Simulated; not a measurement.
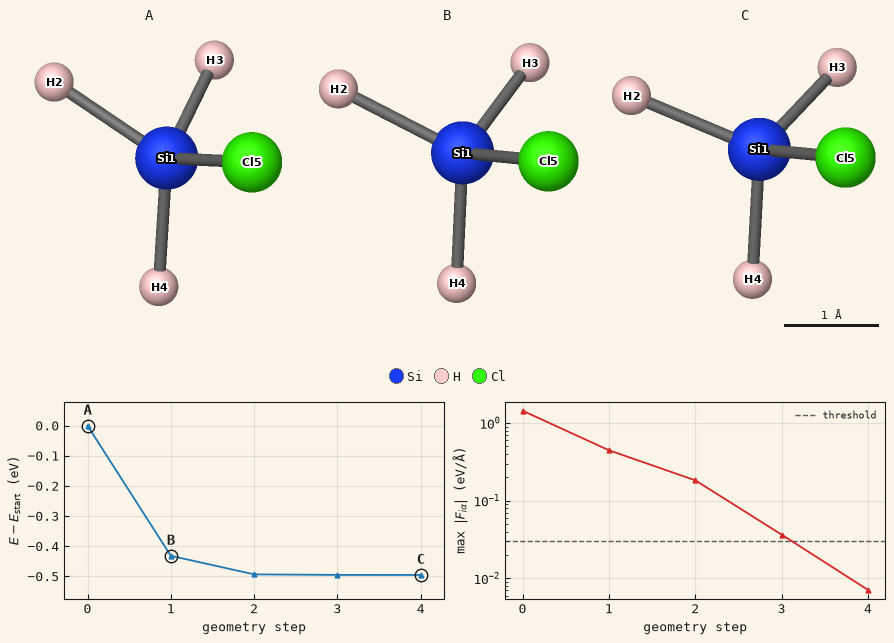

Frames of a relaxation of SiH$_{3}$Cl, marked on the history of the run. The picture is a ball-and-stick view, seen from a free direction.

The run was meant to prepare an end point of a later path (reaction) calculation, from a guessed geometry; whether the relaxed structure still is that end point isn't judged here.

Level of theory: RKS PBE-D4/def2-SVPD.

Input
```yaml
crystal:
  periodic: [false, false, false]
  atoms:
    - { symbol: Si, position_ang: [0.154443, 0.008834, 0.109329] }
    - { symbol: H, position_ang: [0.493227, -0.039202, 1.524354] }
    - { symbol: H, position_ang: [1.601493, -0.039233, -0.042702] }
    - { symbol: H, position_ang: [-0.543391, 1.228097, -0.384215] }
    - { symbol: Cl, position_ang: [-0.814572, -1.705197, -0.575966] }
basis:
  gaussian: { orbitals: def2-SVPD }
hamiltonian:
  xc: pbe
  dispersion: d4
relax:
  f_tol: 0.03
  max_steps: 50
output:
  orbitals: {}
```

Command:
```bash
dft run input.yaml --threads 1 --pin off --max-ram 2048MiB --backend cpu --events-out ev --progress --plain --runs-dir out
```

> What happens along the run?

The energy falls by 0.495 eV in 4 geometry steps. Largest force component: 1.4 eV/Å at the start, 0.0071 eV/Å at the end. The largest moves after the best rigid fit, 0.30 Å, are those of H2 and H3. Largest moves by element: H 0.30 Å, Si 0.11 Å, Cl 0.07 Å. Some distances before and after: Si1–H2 1.456 → 1.497 Å, Si1–Cl5 2.085 → 2.098 Å, Si1–H4 1.489 → 1.497 Å. Bond angles that change, for instance: H2–Si1–H3 82.5° → 110.8°, H2–Si1–H4 117.3° → 110.9°, H2–Si1–Cl5 113.6° → 108.0°. Cost: 7.5 s on 1 thread of Arm Neoverse V2, with other jobs on the host, peak memory 0.12 GiB. From step 0 to 1: H atoms move most (0.20 Å), energy −0.432 eV. From step 1 to 4: H atoms move most (0.11 Å), energy −0.063 eV.

| step | E − E(0), eV | largest force component, eV/Å |
| --- | --- | --- |
| 0 | 0.0000 | 1.4395 |
| 1 | -0.4318 | 0.4455 |
| 2 | -0.4933 | 0.1828 |
| 3 | -0.4951 | 0.0365 |
| 4 | -0.4952 | 0.0071 |
